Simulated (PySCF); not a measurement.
## Run report: C₆H₁₀O₂, NMR shielding calculation

C₆H₁₀O₂, computed with GIAO PBE0/pcSseg-1 NMR shielding, non-relativistic, gas phase (PySCF 2.14.0).

The geometry comes from this level: GFN2-xTB, NEB image 6 of 0 to 8. It belongs to a series of runs on one base structure; here: NEB image 6 of 0 to 8. Figures and captions count atoms from 1; the log counts them from 0 in places.

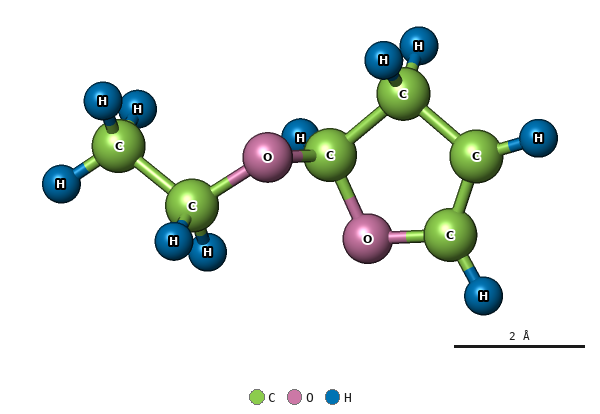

**Figure 1.** The input geometry (ball-and-stick view, seen at a tilt). Bond lengths as drawn: C–C 1.32 to 1.54 Å, C–H 1.07 to 1.10 Å and C–O 1.36 to 1.43 Å.

The input:
```
{"job": {"kind": "nmr", "xc": "PBE0", "basis": "pcSseg-1", "pop": false}, "charge": 0, "multiplicity": 1}
C      2.821200    -0.089000    -0.072600
C      1.656400     0.594700    -0.778700
O      0.486400     0.587800     0.032100
C     -0.433700    -0.403800    -0.290000
C     -1.571200    -0.381500     0.748000
C     -2.719700     0.125400    -0.076400
C     -2.321100     0.249800    -1.332700
O     -1.029200    -0.127400    -1.557800
H      3.038600     0.420200     0.861800
H      3.704300    -0.064800    -0.705700
H      2.573500    -1.124600     0.147900
H      1.439500     0.103200    -1.732500
H      1.889400     1.644800    -0.975200
H      0.063900    -1.382600    -0.381700
H     -1.298100     0.299800     1.554500
H     -1.769000    -1.367500     1.169700
H     -3.690600     0.339200     0.319900
H     -2.849100     0.582800    -2.206900
```

The first line tells a small driver script what to run in PySCF; the rest is the geometry in Å.

Hardware: 1 CPU thread, shared host.

Run as:
```bash
OMP_NUM_THREADS=1 python <driver script> task.json out
```

The program's output:
```
coarse grid: 14888 points
cycle   1  E = -384.4082470611  dE =  1.226e+00  |g| = 7.394e-01  |ddm| = 3.696e+00
cycle   2  E = -384.3340693902  dE =  7.418e-02  |g| = 9.966e-01  |ddm| = 1.210e+00
cycle   3  E = -384.5115843269  dE = -1.775e-01  |g| = 9.837e-02  |ddm| = 7.354e-01
cycle   4  E = -384.5131178251  dE = -1.533e-03  |g| = 4.235e-02  |ddm| = 8.981e-02
cycle   5  E = -384.5135018000  dE = -3.840e-04  |g| = 1.289e-02  |ddm| = 4.120e-02
cycle   6  E = -384.5135358046  dE = -3.400e-05  |g| = 5.831e-03  |ddm| = 1.488e-02
cycle   7  E = -384.5135433377  dE = -7.533e-06  |g| = 1.139e-03  |ddm| = 4.851e-03
final grid: 143384 points
cycle   8  E = -384.5842959181  dE = -3.300e-05  |g| = 1.451e-02  |ddm| = 2.952e-02
cycle   9  E = -384.5842508738  dE =  4.504e-05  |g| = 2.153e-02  |ddm| = 2.087e-02
cycle  10  E = -384.5843344341  dE = -8.356e-05  |g| = 1.953e-03  |ddm| = 1.364e-02
cycle  11  E = -384.5843353183  dE = -8.842e-07  |g| = 3.875e-04  |ddm| = 1.878e-03
cycle  12  E = -384.5843353437  dE = -2.538e-08  |g| = 1.902e-04  |ddm| = 4.294e-04
cycle  13  E = -384.5843353515  dE = -7.794e-09  |g| = 2.798e-05  |ddm| = 1.654e-04
cycle  14  E = -384.5843353516  dE = -1.007e-10  |g| = 1.447e-05  |ddm| = 2.750e-05
```

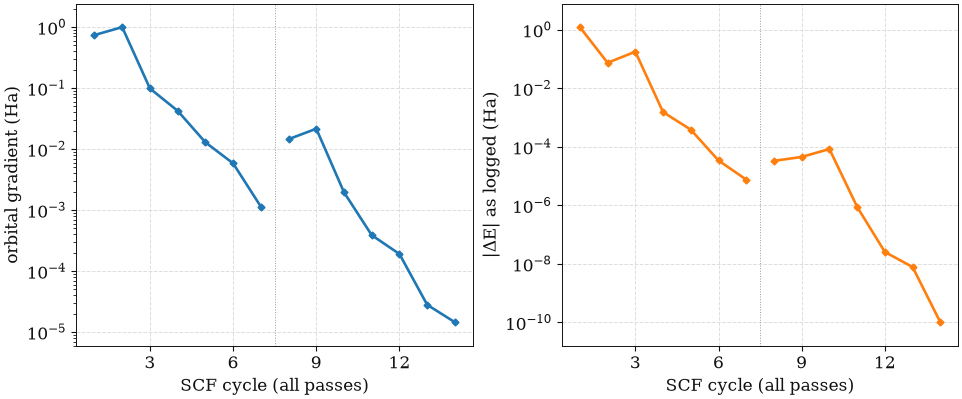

**Figure 2.** Convergence of the self-consistent field: orbital gradient and size of the energy change against the SCF cycle. The dotted line marks the change from a coarse to the final integration grid. The first 7 cycles use a coarse grid, the final grid takes over at cycle 8, and the field converges after 14 cycles in all.

```
converged SCF energy = -384.5843353516

GIAO shielding tensors (ppm)
atom      isotropic    diamagn.    paramagn.     s11        s22        s33       span
  0 C      170.793     247.530     -76.738    151.503    174.888    185.987     34.483
  1 C      121.152     244.359    -123.207     90.199    103.084    170.172     79.973
  2 O      228.821     401.130    -172.309    174.521    238.453    273.489     98.968
  3 C       80.404     245.539    -165.134     50.891     87.012    103.310     52.420
  4 C      145.303     248.429    -103.125    123.597    146.907    165.406     41.809
  5 C       83.569     258.829    -175.260    -12.166    114.502    148.371    160.537
  6 C       34.803     248.626    -213.823    -62.401     72.317     94.491    156.892
  7 O      157.042     398.473    -241.431    102.782    162.881    205.464    102.682
  8 H       30.422      29.589       0.832     26.675     28.366     36.224      9.548
  9 H       30.997      27.508       3.489     26.791     27.902     38.298     11.507
 10 H       30.415      30.782      -0.367     26.171     30.015     35.058      8.887
 11 H       27.816      31.112      -3.297     22.031     29.786     31.629      9.598
 12 H       27.845      30.047      -2.202     22.516     27.927     33.092     10.576
 13 H       26.111      32.762      -6.651     22.924     26.503     28.906      5.982
 14 H       28.990      31.367      -2.377     24.713     28.498     33.759      9.046
 15 H       28.834      30.168      -1.333     24.555     27.129     34.818     10.263
 16 H       26.774      30.532      -3.758     25.030     26.217     29.074      4.045
 17 H       25.359      28.922      -3.563     23.094     25.317     27.666      4.572
```

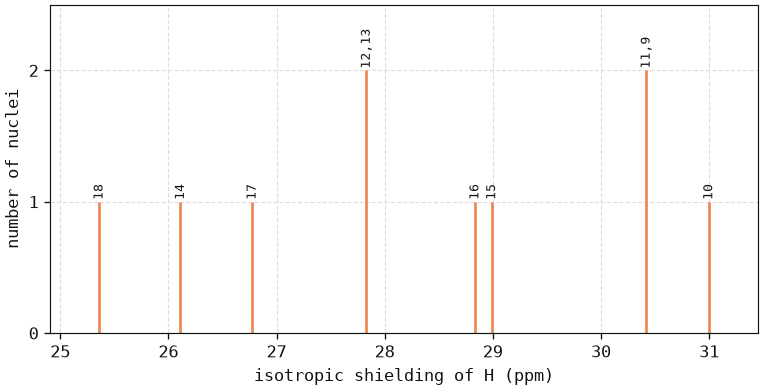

**Figure 3.** Isotropic shieldings of the hydrogen nuclei in this fixed geometry, labelled by atom number; shielding grows to the right, so chemical shift grows to the left. The least shielded is H18 (25.4 ppm), the most shielded H10 (31.0 ppm).

Summary:

| quantity | value |
| --- | --- |
| outcome | converged |
| total energy | −384.584335 hartree |
| HOMO | −6.34 eV |
| LUMO | 0.90 eV |
| dipole moment | 0.76 D |
| isotropic shielding, C | 34.8 to 170.8 ppm |
| isotropic shielding, O | 157.0 to 228.8 ppm |
| isotropic shielding, H | 25.4 to 31.0 ppm |
| wall time | 65 s |
| peak memory | 0.83 GiB |

Hardware used: one thread of Intel Xeon at 2.5 GHz. The machine was shared with other jobs.
